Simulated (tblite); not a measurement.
## Run report: C3H12B3N3Si, geometry relaxation (part 1 of 4)

System: C3H12B3N3Si, SMILES C=CB1NB[SiH2]N(C)BN1.
Method: GFN2-xTB geometry optimisation, gas phase (tblite 0.8.0).

It belongs to a series of runs on one base structure; here: SiH2 inserted into a B-N bond.

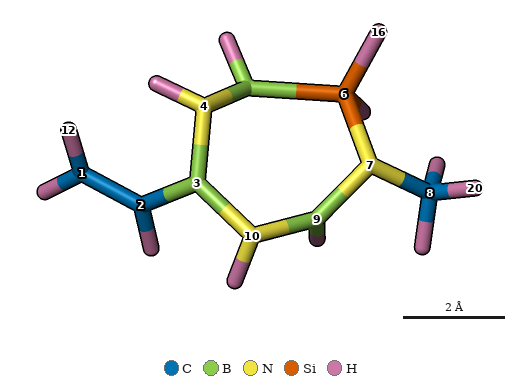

Fig. 1: The starting structure (stick view, seen on its broad side; atoms are numbered from 1 in the order of the input).

## Input file
```
{"job": {"kind": "relax", "xc": "GFN2-xTB", "basis": "xTB"}, "charge": 0, "multiplicity": 1}
C      3.439800    -0.018600    -1.319300
C      2.331400     0.671000    -1.005200
B      1.584100     0.470500     0.357800
N      1.494900    -1.003400     0.747400
B      0.324400    -1.551600    -0.048500
Si    -1.564000    -1.367900     0.380800
N     -1.762600     0.221000     1.228300
C     -3.099100     0.700800     0.870900
B     -0.838700     1.184400     0.470600
N      0.590500     1.589500     0.689200
H      3.909500     0.172000    -2.287900
H      3.883200    -0.763700    -0.673600
H      1.939000     1.398200    -1.689800
H      2.375100    -1.503900     0.467200
H      0.541500    -2.607100    -0.520600
H     -2.059600    -2.474100     1.242500
H     -2.339000    -1.268700    -0.874900
H     -3.519300    -0.019700     0.118400
H     -3.055400     1.696300     0.358400
H     -3.756300     0.767400     1.754000
H     -1.203100     1.354200    -0.662200
H      0.773200     2.372700    -0.005000
```

The first line tells a small driver script what to run in tblite; the rest is the geometry in Å.

Launch command:
```bash
OMP_NUM_THREADS=1 python <driver script> task.json out
```

## The program's output
```
step      E/eV     max force
  0    -726.99005    3.065
  1    -727.62987    2.045
  2    -728.14820    3.145
  3    -728.36910    1.294
  4    -728.53704    1.074
  5    -728.74995    1.274
  6    -728.88863    0.976
  7    -729.04347    0.874
  8    -729.18625    0.949
  9    -729.37714    1.143
 10    -729.52626    0.996
 11    -729.65274    0.803
 12    -729.75553    0.572
 13    -729.84479    0.727
 14    -729.94638    0.683
 15    -730.06090    0.818
 16    -730.17776    0.941
 17    -730.27870    0.835
 18    -730.41181    0.748
 19    -730.49171    0.652
 20    -730.54721    0.719
 21    -730.58862    0.550
 22    -730.62697    0.534
 23    -730.66219    0.467
 24    -730.69207    0.405
 25    -730.72186    0.384
 26    -730.75575    0.449
 27    -730.79152    0.568
 28    -730.82747    0.443
 29    -730.85990    0.453
 30    -730.88592    0.312
 31    -730.90364    0.371
 32    -730.91831    0.291
 33    -730.93117    0.287
 34    -730.94304    0.213
 35    -730.95105    0.163
 36    -730.95680    0.143
 37    -730.96072    0.145
 38    -730.96521    0.148
 39    -730.97010    0.148
 40    -730.97455    0.133
 41    -730.97785    0.096
 42    -730.98038    0.095
 43    -730.98269    0.093
 44    -730.98475    0.097
 45    -730.98641    0.088
 46    -730.98772    0.086
 47    -730.98895    0.085
 48    -730.99032    0.086
 49    -730.99184    0.082
 50    -730.99326    0.102
 51    -730.99455    0.092
 52    -730.99579    0.088
 53    -730.99698    0.087
 54    -730.99802    0.061
 55    -730.99888    0.073
 56    -730.99969    0.071
 57    -731.00061    0.094
 58    -731.00169    0.098
 59    -731.00278    0.082
 60    -731.00376    0.071
 61    -731.00474    0.083
 62    -731.00592    0.082
 63    -731.00736    0.086
 64    -731.00870    0.071
 65    -731.00971    0.064
 66    -731.01052    0.057
 67    -731.01141    0.063
 68    -731.01235    0.068
 69    -731.01313    0.065
 70    -731.01375    0.060
 71    -731.01436    0.057
 72    -731.01513    0.062
 73    -731.01629    0.056
 74    -731.01722    0.058
 75    -731.01796    0.059
 76    -731.01854    0.052
 77    -731.01909    0.051
 78    -731.01967    0.060
 79    -731.02030    0.059
 80    -731.02102    0.075
 81    -731.02179    0.061
 82    -731.02260    0.071
 83    -731.02332    0.063
 84    -731.02391    0.050
 85    -731.02445    0.047
 86    -731.02503    0.055
 87    -731.02559    0.054
 88    -731.02607    0.045
 89    -731.02644    0.040
 90    -731.02674    0.041
 91    -731.02703    0.046
 92    -731.02733    0.035
 93    -731.02759    0.033
 94    -731.02778    0.024
 95    -731.02792    0.027
 96    -731.02804    0.020
 97    -731.02814    0.019
 98    -731.02821    0.015
 99    -731.02825    0.014
100    -731.02828    0.011
101    -731.02832    0.012
102    -731.02835    0.015
103    -731.02838    0.016
104    -731.02842    0.015
105    -731.02846    0.014
106    -731.02851    0.014
107    -731.02856    0.017
108    -731.02862    0.019
109    -731.02870    0.022
110    -731.02882    0.031
111    -731.02900    0.033
112    -731.02923    0.031
113    -731.02946    0.032
114    -731.02970    0.037
115    -731.02996    0.048
116    -731.03031    0.044
117    -731.03072    0.052
118    -731.03113    0.050
119    -731.03139    0.078
120    -731.03182    0.050
121    -731.03227    0.046
122    -731.03297    0.060
123    -731.03329    0.037
124    -731.03354    0.039
125    -731.03372    0.033
126    -731.03391    0.036
127    -731.03415    0.042
128    -731.03445    0.055
129    -731.03467    0.037
130    -731.03479    0.022
131    -731.03489    0.023
132    -731.03499    0.025
133    -731.03509    0.028
134    -731.03516    0.028
135    -731.03522    0.025
136    -731.03530    0.022
137    -731.03542    0.021
138    -731.03555    0.020
139    -731.03567    0.021
140    -731.03575    0.022
141    -731.03583    0.018
142    -731.03591    0.016
143    -731.03598    0.017
144    -731.03604    0.017
145    -731.03609    0.016
146    -731.03613    0.013
147    -731.03617    0.011
148    -731.03619    0.009
```

## Trajectory as extended XYZ (Å, eV, eV/Å), 37 of the 149 frames kept, from step=0 to step=148
```
22
Properties=species:S:1:pos:R:3:forces:R:3 step=0 energy=-726.99005
C     3.4398   -0.0186   -1.3193   -0.5480   0.8110  -0.8260
C     2.3314    0.6710   -1.0052    1.5490  -0.4650   0.9700
B     1.5841    0.4705    0.3578   -2.1560   0.0050   0.3050
N     1.4949   -1.0034    0.7474   -1.1170   0.6400  -2.6660
B     0.3244   -1.5516   -0.0485    1.7780  -0.6930   2.3990
Si   -1.5640   -1.3679    0.3808    1.2530   0.9890   0.7580
N    -1.7626    0.2210    1.2283    0.9250   0.7320  -2.1410
C    -3.0991    0.7008    0.8709   -0.8220   0.0020  -0.5440
B    -0.8387    1.1844    0.4706    0.8170  -1.2790   0.4530
N     0.5905    1.5895    0.6892   -0.0620  -1.4990  -1.8210
H     3.9095    0.1720   -2.2879    0.0420  -0.3900   0.3750
H     3.8832   -0.7637   -0.6736    0.0180   0.2470  -0.1270
H     1.9390    1.3982   -1.6898    0.0600   0.1800  -0.3000
H     2.3751   -1.5039    0.4672   -1.1140   0.6870   0.6230
H     0.5415   -2.6071   -0.5206    0.3670   0.0440  -0.3500
H    -2.0596   -2.4741    1.2425   -0.2000   0.4090  -0.1350
H    -2.3390   -1.2687   -0.8749   -0.2260  -0.3570  -0.0500
H    -3.5193   -0.0197    0.1184   -0.4370   0.9770   0.8880
H    -3.0554    1.6963    0.3584   -0.2380  -0.6490   0.6620
H    -3.7563    0.7674    1.7540    0.3070  -0.0500  -0.3470
H    -1.2031    1.3542   -0.6622   -0.0800   0.7490   0.5060
H     0.7732    2.3727   -0.0050   -0.1160  -1.0890   1.3680
22
Properties=species:S:1:pos:R:3:forces:R:3 step=4 energy=-728.53704
C     3.4335    0.0020   -1.3391    0.8670  -0.3380  -0.2480
C     2.3950    0.7050   -0.9501   -0.1510   0.6670  -0.0330
B     1.5051    0.4567    0.3179    0.1980   0.2380  -0.3740
N     1.4477   -0.9440    0.6147   -0.6060  -0.6970   0.0420
B     0.3623   -1.6642    0.0866    0.4040  -0.2320   0.3430
Si   -1.4792   -1.3266    0.4108   -0.4500  -0.1810  -0.0860
N    -1.7453    0.2579    1.1091    0.0920  -0.1720  -0.0520
C    -3.1073    0.7044    0.8591   -0.2850   0.0180  -0.1690
B    -0.8105    1.1239    0.4367   -0.5420  -0.0160  -0.3490
N     0.5605    1.4689    0.6105    0.2070  -0.3620   0.1070
H     3.9231    0.1468   -2.2924   -0.0630  -0.1000   0.0120
H     3.8877   -0.7378   -0.6925    0.0990   0.0990  -0.0610
H     1.9625    1.3906   -1.6798    0.2060   0.1500   0.1310
H     2.3176   -1.4434    0.5059    0.2770   0.2290  -0.0390
H     0.5835   -2.6170   -0.5391    0.3770  -0.5780  -0.0240
H    -2.0772   -2.4202    1.2297   -0.1890   0.4060   0.0420
H    -2.3361   -1.3046   -0.8523    0.2530  -0.2710   0.3270
H    -3.5809    0.0234    0.1562   -0.4000   0.0760   0.0600
H    -3.0828    1.6841    0.3938   -0.2090   0.2590   0.0660
H    -3.7293    0.7590    1.7484    0.2460  -0.0900   0.2770
H    -1.2116    1.4439   -0.6169   -0.3340   0.9870  -0.2610
H     0.7713    2.3107    0.0813    0.0010  -0.0900   0.2890
22
Properties=species:S:1:pos:R:3:forces:R:3 step=8 energy=-729.18625
C     3.5169    0.0227   -1.3603   -0.3910   0.3680   0.2900
C     2.5110    0.7896   -0.9405   -0.1890  -0.7440  -0.0990
B     1.5094    0.4120    0.2208   -0.1140  -0.1700   0.2940
N     1.4002   -0.9904    0.5551    0.9180   0.2390  -0.0100
B     0.3889   -1.8676    0.1867   -0.1330   0.1670  -0.7140
Si   -1.4650   -1.3658    0.4082    0.3120  -0.2020   0.2520
N    -1.7761    0.2605    0.9878   -0.2360   0.1720  -0.7460
C    -3.1616    0.7173    0.8423    0.0690  -0.0360   0.2640
B    -0.8823    1.1236    0.3024   -0.0430   0.7480  -0.0590
N     0.5155    1.3349    0.5631   -0.2920   0.1600  -0.3720
H     3.9460    0.1085   -2.3357    0.2770   0.0830  -0.2230
H     3.9398   -0.7176   -0.7047    0.2120  -0.0840  -0.0100
H     2.0389    1.4580   -1.6599    0.4160   0.2330   0.0880
H     2.3419   -1.3506    0.5212    0.1880  -0.4440  -0.1820
H     0.7068   -2.7704   -0.5189   -0.0730  -0.3240   0.6340
H    -2.1723   -2.2957    1.2673   -0.4420  -0.1790   0.5450
H    -2.2897   -1.4088   -0.7899   -0.2920  -0.2110  -0.6530
H    -3.7363    0.0651    0.1863   -0.0690   0.0320  -0.0010
H    -3.1645    1.7348    0.4400   -0.2020  -0.1810   0.1120
H    -3.6426    0.7278    1.8201    0.0320  -0.0360   0.0570
H    -1.3029    1.7817   -0.6211    0.0080   0.0810   0.5430
H     0.7673    2.2497    0.2281    0.0450   0.3230  -0.0100
22
Properties=species:S:1:pos:R:3:forces:R:3 step=12 energy=-729.75553
C     3.5764    0.0517   -1.3636    0.0370  -0.3880  -0.1360
C     2.5249    0.7509   -0.9553   -0.0120   0.3410   0.2380
B     1.4892    0.3722    0.2077    0.1110   0.1360  -0.5440
N     1.4826   -1.0452    0.5090   -0.3810  -0.1930  -0.3040
B     0.4431   -1.9242    0.1336   -0.0740   0.2560   0.4420
Si   -1.4717   -1.4364    0.4264   -0.2150   0.1600  -0.3360
N    -1.8235    0.2794    0.7495    0.0620  -0.1920  -0.1650
C    -3.2114    0.7108    0.8535    0.0240  -0.0860  -0.2630
B    -0.9612    1.2670    0.2271    0.0480  -0.2300   0.0640
N     0.4560    1.3072    0.4495    0.2120   0.0770  -0.0510
H     4.0053    0.1102   -2.3639    0.0500   0.3170   0.4270
H     4.0185   -0.7098   -0.7285   -0.0500   0.0110  -0.1630
H     2.1831    1.5514   -1.6218    0.0160  -0.2510   0.1550
H     2.4323   -1.3984    0.4760   -0.1120  -0.1860  -0.1680
H     0.7783   -2.9656   -0.3561   -0.2290   0.2270   0.4130
H    -2.3206   -2.2258    1.4038    0.3610   0.3500  -0.1980
H    -2.2916   -1.5428   -0.8500    0.1480  -0.2800   0.2270
H    -3.8630    0.1033    0.2217   -0.0540  -0.0980   0.1800
H    -3.2757    1.7406    0.5017   -0.1460   0.0150   0.0810
H    -3.5649    0.6889    1.8891    0.1240  -0.1980  -0.1130
H    -1.3896    2.0750   -0.5351   -0.0300   0.2460   0.5060
H     0.7734    2.2593    0.3243    0.1120  -0.0350  -0.2920
22
Properties=species:S:1:pos:R:3:forces:R:3 step=16 energy=-730.17776
C     3.5723    0.0103   -1.3704    0.5470   0.4840   0.1670
C     2.5908    0.7718   -0.9048    0.3310  -0.1590  -0.4760
B     1.4687    0.3509    0.0585   -0.0640  -0.2500   0.6720
N     1.4830   -1.0669    0.3557    0.0550   0.3480   0.3280
B     0.4123   -1.9316    0.2282   -0.4620  -0.4400  -0.1200
Si   -1.4944   -1.4354    0.3612    0.3500   0.0990   0.0300
N    -1.8704    0.2744    0.4727    0.0490   0.5030   0.3310
C    -3.2250    0.6795    0.8109   -0.2320   0.1150   0.0270
B    -0.9801    1.3262    0.1759   -0.0860   0.0400   0.1740
N     0.4496    1.3048    0.3071   -0.3440  -0.8760  -0.0090
H     4.0890    0.2237   -2.2815    0.1690   0.2180  -0.3780
H     4.0657   -0.7303   -0.7877   -0.0660  -0.6920   0.3050
H     2.3014    1.5674   -1.5572   -0.1210   0.6250  -0.3700
H     2.4156   -1.4837    0.3870   -0.3860   0.2890  -0.3000
H     0.7430   -3.0296   -0.0776   -0.3100  -0.1390   0.3090
H    -2.3072   -2.0491    1.4366    0.0490  -0.0320   0.1080
H    -2.2631   -1.7509   -0.8484   -0.2410  -0.3040  -0.3500
H    -3.9821    0.0973    0.3031   -0.0460  -0.3190  -0.3380
H    -3.4023    1.7296    0.5773    0.1560  -0.0010  -0.1840
H    -3.4505    0.5872    1.8769    0.3670  -0.2130   0.1260
H    -1.4375    2.3424   -0.2313    0.0250   0.0590   0.3140
H     0.8108    2.2312    0.3060    0.2590   0.6460  -0.3660
22
Properties=species:S:1:pos:R:3:forces:R:3 step=21 energy=-730.58862
C     3.6908    0.0539   -1.3362    0.0800   0.0430  -0.2510
C     2.6355    0.7637   -0.9526   -0.0200   0.1160   0.1470
B     1.4779    0.3438    0.0157   -0.3000  -0.1920  -0.2710
N     1.4265   -1.0691    0.3043   -0.2130  -0.1940  -0.1060
B     0.3314   -1.9344    0.2849    0.1880   0.1100   0.0880
Si   -1.5258   -1.3814    0.2721   -0.1450  -0.3150   0.0150
N    -1.9030    0.3294    0.3414    0.0880   0.0130   0.0470
C    -3.2565    0.6450    0.7778    0.0330   0.0100  -0.0280
B    -0.9902    1.3980    0.2230   -0.0260  -0.0240   0.1260
N     0.4433    1.3054    0.2000    0.0830  -0.1290   0.0100
H     4.2182    0.3723   -2.2307    0.2880  -0.2670   0.3020
H     4.0461   -0.8463   -0.8262   -0.1620   0.4450  -0.2800
H     2.3916    1.6441   -1.5469    0.2130  -0.0180   0.0130
H     2.3278   -1.5321    0.2249   -0.1040   0.2500   0.0780
H     0.5913   -3.0838    0.2598   -0.0530  -0.0710   0.0570
H    -2.2423   -1.9172    1.4696   -0.0760  -0.0120  -0.0880
H    -2.2809   -1.9714   -0.8967    0.0020   0.2690   0.2420
H    -4.0256    0.0191    0.3016    0.3890   0.1580  -0.0240
H    -3.4741    1.7022    0.5922   -0.0420  -0.2490   0.0280
H    -3.2994    0.4571    1.8556   -0.2190   0.0970  -0.0450
H    -1.4419    2.4919    0.1283    0.1040  -0.0840   0.1350
H     0.8490    2.2293    0.1363   -0.1070   0.0460  -0.1960
22
Properties=species:S:1:pos:R:3:forces:R:3 step=25 energy=-730.72186
C     3.7154    0.0964   -1.3481   -0.1080  -0.1960   0.0120
C     2.6448    0.7769   -0.9603    0.0170   0.0520  -0.3070
B     1.4395    0.3209   -0.0572    0.0890   0.1840  -0.1710
N     1.3705   -1.0727    0.2692    0.0950  -0.0650  -0.1840
B     0.2970   -1.9444    0.3222   -0.0290  -0.2420  -0.0270
Si   -1.5460   -1.3944    0.2571    0.0650   0.1060   0.2150
N    -1.8828    0.3298    0.3340    0.0030  -0.0500   0.2120
C    -3.2338    0.6282    0.7718    0.0150  -0.0210   0.0300
B    -0.9777    1.4004    0.2839    0.0380   0.0420  -0.0120
N     0.4485    1.2979    0.1678   -0.1400   0.1600  -0.1650
H     4.3422    0.3810   -2.1746    0.1260   0.2260   0.0170
H     3.9992   -0.8258   -0.8833    0.1250  -0.3030   0.2000
H     2.4559    1.6710   -1.5410   -0.0280   0.3070   0.0610
H     2.2806   -1.4966    0.1926    0.2210  -0.1480   0.1090
H     0.5191   -3.1051    0.3742    0.1200   0.0630   0.0600
H    -2.2356   -1.8968    1.4630   -0.2700  -0.1250   0.1270
H    -2.3051   -1.9741   -0.8732   -0.2030   0.1380  -0.0890
H    -3.9585    0.0007    0.2680   -0.0900  -0.1960  -0.1430
H    -3.4968    1.6637    0.5865    0.0570   0.1670  -0.0230
H    -3.3074    0.4367    1.8451   -0.1250   0.0310   0.0070
H    -1.4129    2.5046    0.2837    0.0380  -0.1230   0.1200
H     0.8337    2.2210    0.0171   -0.0170  -0.0070  -0.0490
```

Run time: the GFN2-xTB geometry optimisation behind this (22 atoms in its input) needed 2.5 s of wall time on one thread of Arm Neoverse N1, with a peak memory of 0.18 GiB. The host was shared with other jobs.
